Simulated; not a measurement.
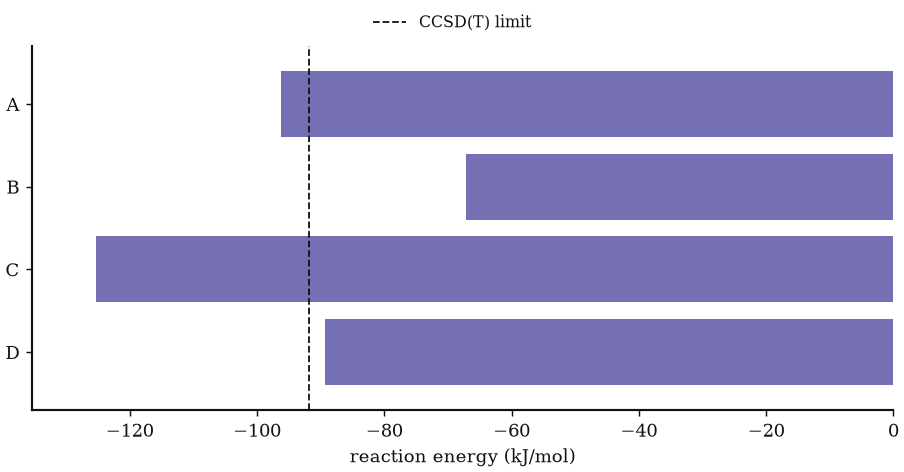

Electronic reaction energy of BSnSi₂H₉ ([BH2][SnH2][SiH2][SiH3]) + SiH₄SO (O[SiH2]S) → Si₂H₆SO ([SiH3]O[SiH2]S) + BSnSiH₇ ([BH2][SnH2][SiH3]) (SMILES in brackets) at several levels (functionals in def2-TZVPP unless a basis is named), isolated molecules at PBE0-D4 triple-zeta geometries, minima by their frequencies, no zero-point or thermal terms. The line is frozen-core CCSD(T) at the basis limit (MP2 extrapolated from triple and quadruple zeta, plus CCSD(T) less MP2 in a smaller set). No dispersion term is added to PBE. Core potentials past Kr.

**The letters stand for BLYP-D4, CCSD/def2-limit, HF/def2-limit and PBE. Which is which?**

A: CCSD/def2-limit (−96.2 kJ/mol); B: PBE (−67.2 kJ/mol); C: HF/def2-limit (−125.3 kJ/mol); D: BLYP-D4 (−89.3 kJ/mol).

Caveats: outer-core shells are correlated without core-valence functions, which makes the correlated values less sure; spin-orbit coupling is left out, and with Sn it can shift these values; one conformer of each flexible molecule.
